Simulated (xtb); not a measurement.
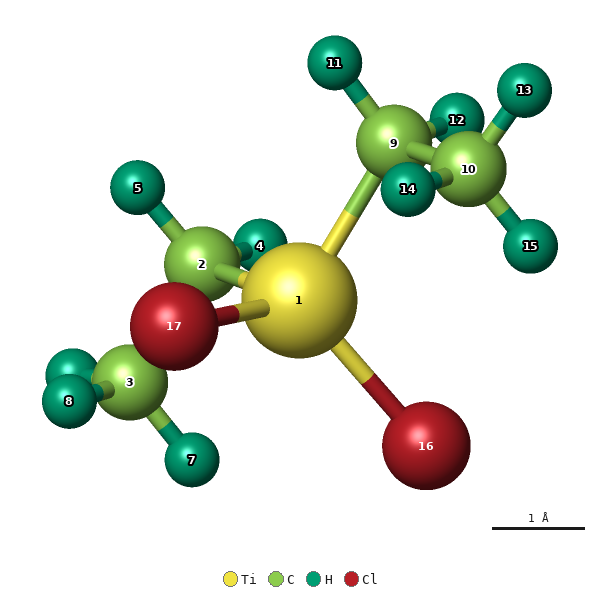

Fig. 1: The structure (ball-and-stick view, seen at a tilt; atoms are numbered from 1 in the order of the input). Sticks mark near contacts. Bond lengths as drawn: Cl–Ti 2.16 Å, C–C 1.53 Å, C–H 1.10 Å and C–Ti 2.04 Å.

**C$_{4}$H$_{10}$Cl$_{2}$Ti: frequency calculation (part 1 of 2)**

The run: frequency calculation of C$_{4}$H$_{10}$Cl$_{2}$Ti. Method and program: GFN2-xTB (xtb 6.7.1).

The geometry was optimised with GFN2-xTB.

The program's output
```
* xtb version 6.7.1
   ID    Z sym.   atoms
    1   22 Ti     1
    2    6 C      2, 3, 9, 10
    3    1 H      4-8, 11-15
    4   17 Cl     16, 17

           -------------------------------------------------
          |                Calculation Setup                |
           -------------------------------------------------

          program call               : xtb --chrg 0 --hess --input detailed.inp --parallel 1 -- start.xyz
          coordinate file            : start.xyz
          omp threads                :                     1

molecular fragmentation (1/2 indicates fragments):
11111112111111222
# atoms in fragment 1/2:    13     4
 fragment masses (1/2) :      103.97       72.92
CMA distance (Bohr)    :   2.938
constraining FC (au)   :  0.0500

           -------------------------------------------------
          |                 G F N 2 - x T B                 |
           -------------------------------------------------

      * Hamiltonian:
        H0-scaling (s, p, d)           1.850000    2.230000    2.230000
        zeta-weighting                 0.500000
      * Dispersion:
        s8                             2.700000
        a1                             0.520000
        a2                             5.000000
        s9                             5.000000
      * Repulsion:
        kExp                           1.500000    1.000000
        rExp                           1.000000
      * Coulomb:
        alpha                          2.000000
        third order                    shell-resolved
        anisotropic                    true
        a3                             3.000000
        a5                             4.000000
        cn-shift                       1.200000
        cn-exp                         4.000000
        max-rad                        5.000000

          ...................................................
          :                      SETUP                      :
          :.................................................:
          :  # basis functions                  56          :
          :  # atomic orbitals                  53          :
          :  # shells                           27          :
          :  # electrons                        44          :
          :  max. iterations                   250          :
          :  Hamiltonian                  GFN2-xTB          :
          :  restarted?                      false          :
          :  GBSA solvation                  false          :
          :  PC potential                    false          :
          :  electronic temp.          300.0000000     K    :
          :  accuracy                    1.0000000          :
          :  -> integral cutoff          0.2500000E+02      :
          :  -> integral neglect         0.1000000E-07      :
          :  -> SCF convergence          0.1000000E-05 Eh   :
          :  -> wf. convergence          0.1000000E-03 e    :
          :  Broyden damping             0.4000000          :
          :  net charge                          0          :
          :  unpaired electrons                  0          :
          ...................................................

 iter      E             dE          RMSdq      gap      omega  full diag
   1    -24.4312668 -0.244313E+02  0.115E+01    0.80       0.0  T
   2    -24.6055107 -0.174244E+00  0.498E+00    2.89       1.0  T
   3    -24.6965884 -0.910777E-01  0.165E+00    1.73       1.0  T
   4    -24.6970904 -0.502061E-03  0.591E-01    1.71       1.0  T
   5    -24.6973674 -0.276945E-03  0.155E-01    1.72       1.0  T
   6    -24.6973880 -0.205889E-04  0.552E-02    1.74       1.0  T
   7    -24.6973895 -0.157654E-05  0.180E-02    1.74       1.3  T
   8    -24.6973887  0.849478E-06  0.143E-02    1.75       1.7  T
   9    -24.6973897 -0.105049E-05  0.508E-03    1.74       4.8  T
  10    -24.6973898 -0.268202E-07  0.294E-03    1.74       8.3  T
  11    -24.6973898 -0.259590E-07  0.119E-03    1.74      20.3  T
  12    -24.6973898  0.125277E-08  0.120E-03    1.74      20.1  T
  13    -24.6973898 -0.720785E-08  0.306E-04    1.74      79.2  T
  14    -24.6973898 -0.200384E-09  0.646E-05    1.74     375.7  T

   *** convergence criteria satisfied after 14 iterations ***

         #    Occupation            Energy/Eh            Energy/eV
      -------------------------------------------------------------
         1        2.0000           -1.0714170             -29.1547
       ...           ...                  ...                  ...
        16        2.0000           -0.4321374             -11.7591
        17        2.0000           -0.4297328             -11.6936
        18        2.0000           -0.4260607             -11.5937
        19        2.0000           -0.4231330             -11.5140
        20        2.0000           -0.4227095             -11.5025
        21        2.0000           -0.3879597             -10.5569
        22        2.0000           -0.3686646             -10.0319 (HOMO)
        23                         -0.3046421              -8.2897 (LUMO)
        24                         -0.3012565              -8.1976
        25                         -0.2768465              -7.5334
        26                         -0.2601224              -7.0783
        27                         -0.2370617              -6.4508
       ...                                ...                  ...
        53                          1.6062370              43.7079
      -------------------------------------------------------------
                  HL-Gap            0.0640224 Eh            1.7421 eV
             Fermi-level           -0.3366533 Eh           -9.1608 eV

 SCC (total)                   0 d,  0 h,  0 min,  0.036 sec
 SCC setup                      ...        0 min,  0.000 sec (  0.549%)
 Dispersion                     ...        0 min,  0.000 sec (  0.422%)
 classical contributions        ...        0 min,  0.000 sec (  0.130%)
 integral evaluation            ...        0 min,  0.005 sec ( 13.367%)
 iterations                     ...        0 min,  0.020 sec ( 55.753%)
 molecular gradient             ...        0 min,  0.010 sec ( 28.900%)
 printout                       ...        0 min,  0.000 sec (  0.793%)

         :::::::::::::::::::::::::::::::::::::::::::::::::::::
         ::                     SUMMARY                     ::
         :::::::::::::::::::::::::::::::::::::::::::::::::::::
         :: total energy             -24.478031508982 Eh    ::
         :: gradient norm              0.000034650098 Eh/a0 ::
         :: HOMO-LUMO gap              1.742139472107 eV    ::
         ::.................................................::
         :: SCC energy               -24.697314849846 Eh    ::
         :: -> isotropic ES            0.038510335505 Eh    ::
         :: -> anisotropic ES         -0.002587768997 Eh    ::
         :: -> anisotropic XC          0.008056015960 Eh    ::
         :: -> dispersion             -0.012286797724 Eh    ::
         :: repulsion energy           0.219283340864 Eh    ::
         :: add. restraining           0.000000000000 Eh    ::
         :: total charge              -0.000000000000 e     ::
         :::::::::::::::::::::::::::::::::::::::::::::::::::::

           -------------------------------------------------
          |                Numerical Hessian                |
           -------------------------------------------------
step length          :   0.00200
SCC accuracy         :   0.30000
Hessian scale factor :   1.00000
frozen atoms in %    :   0.00000    0
RMS gradient         :   0.00003
estimated CPU  time      0.05 min

writing file <hessian>.

 projected vibrational frequencies (cm⁻¹)
eigval :       -0.00    -0.00    -0.00    -0.00     0.00     0.00
eigval :       46.10    49.19    87.19   101.67   110.56   113.67
eigval :      116.56   186.12   189.17   215.87   220.36   317.78
eigval :      409.52   523.99   528.75   559.97   570.94   908.41
eigval :      910.38   954.55   954.66  1026.29  1030.91  1172.05
eigval :     1184.83  1213.70  1217.78  1398.63  1398.86  1442.28
eigval :     1444.48  1467.71  1467.87  1493.99  1494.80  2832.11
eigval :     2838.61  2839.21  2840.36  2924.20  2926.31  2931.35
eigval :     2936.16  2947.29  2949.37
           -------------------------------------------------
          |                Property Printout                |
           -------------------------------------------------

    * Orbital Energies and Occupations

         #    Occupation            Energy/Eh            Energy/eV
      -------------------------------------------------------------
         1        2.0000           -1.0714172             -29.1547
       ...           ...                  ...                  ...
        10        2.0000           -0.4983539             -13.5609
        11        2.0000           -0.4821621             -13.1203
        12        2.0000           -0.4714939             -12.8300
        13        2.0000           -0.4597583             -12.5107
        14        2.0000           -0.4484272             -12.2023
        15        2.0000           -0.4456999             -12.1281
        16        2.0000           -0.4321376             -11.7591
        17        2.0000           -0.4297330             -11.6936
        18        2.0000           -0.4260609             -11.5937
        19        2.0000           -0.4231333             -11.5140
        20        2.0000           -0.4227097             -11.5025
        21        2.0000           -0.3879596             -10.5569
        22        2.0000           -0.3686644             -10.0319 (HOMO)
        23                         -0.3046423              -8.2897 (LUMO)
        24                         -0.3012568              -8.1976
        25                         -0.2768467              -7.5334
        26                         -0.2601225              -7.0783
        27                         -0.2370617              -6.4508
        28                          0.0422338               1.1492
        29                          0.0499948               1.3604
        30                          0.0504613               1.3731
        31                          0.0510302               1.3886
        32                          0.0510811               1.3900
        33                          0.0511061               1.3907
       ...                                ...                  ...
        53                          1.6062371              43.7079
      -------------------------------------------------------------
                  HL-Gap            0.0640221 Eh            1.7421 eV
             Fermi-level           -0.3366534 Eh           -9.1608 eV

     #   Z          covCN         q      C6AA      α(0)
     1  22 Ti       3.547     0.682   106.744    25.177
     2   6 C        3.652    -0.196    24.718     7.140
     3   6 C        3.926    -0.105    22.429     6.731
     4   1 H        0.923     0.064     2.154     2.295
     5   1 H        0.923     0.064     2.154     2.295
     6   1 H        0.924     0.053     2.285     2.364
     7   1 H        0.924     0.069     2.096     2.264
     8   1 H        0.924     0.069     2.096     2.264
     9   6 C        3.652    -0.196    24.718     7.140
    10   6 C        3.926    -0.105    22.429     6.731
    11   1 H        0.923     0.064     2.154     2.295
    12   1 H        0.923     0.064     2.154     2.295
    13   1 H        0.924     0.053     2.285     2.364
    14   1 H        0.924     0.069     2.095     2.264
    15   1 H        0.924     0.069     2.096     2.264
    16  17 Cl       0.760    -0.359   110.564    16.084
    17  17 Cl       0.760    -0.359   110.564    16.084

 Mol. C6AA /au·bohr⁶  :       4146.973395
 Mol. C8AA /au·bohr⁸  :     155253.569565
 Mol. α(0) /au        :        108.051961

Wiberg/Mayer (AO) data.
largest (>0.10) Wiberg bond orders for each atom

 ---------------------------------------------------------------------------
     #   Z sym  total        # sym  WBO       # sym  WBO       # sym  WBO
 ---------------------------------------------------------------------------
     1  22 Ti   4.716 --    17 Cl   1.018    16 Cl   1.018     2 C    0.989
                             9 C    0.989    10 C    0.105     3 C    0.105
     2   6 C    3.913 --     3 C    1.009     1 Ti   0.989     5 H    0.908
                             4 H    0.908
     3   6 C    3.993 --     2 C    1.009     6 H    0.970     8 H    0.943
                             7 H    0.942     1 Ti   0.105
     4   1 H    0.996 --     2 C    0.908
     5   1 H    0.996 --     2 C    0.908
     6   1 H    0.995 --     3 C    0.970
     7   1 H    0.994 --     3 C    0.942
     8   1 H    0.994 --     3 C    0.943
     9   6 C    3.913 --    10 C    1.009     1 Ti   0.989    12 H    0.908
                            11 H    0.908
    10   6 C    3.993 --     9 C    1.009    13 H    0.970    15 H    0.943
                            14 H    0.942     1 Ti   0.105
    11   1 H    0.996 --     9 C    0.908
    12   1 H    0.996 --     9 C    0.908
    13   1 H    0.995 --    10 C    0.970
    14   1 H    0.994 --    10 C    0.942
    15   1 H    0.994 --    10 C    0.943
    16  17 Cl   1.147 --     1 Ti   1.018
    17  17 Cl   1.147 --     1 Ti   1.018
```

Timing: the xtb run behind this (17 atoms in its input) took 3 s of wall time on one thread of Intel Xeon at 2.5 GHz (Skylake/Cascade Lake). Launch command: `xtb --chrg 0 --hess --input detailed.inp --parallel 1 -- start.xyz > xtb.out`. The host was shared, so the time is rough.
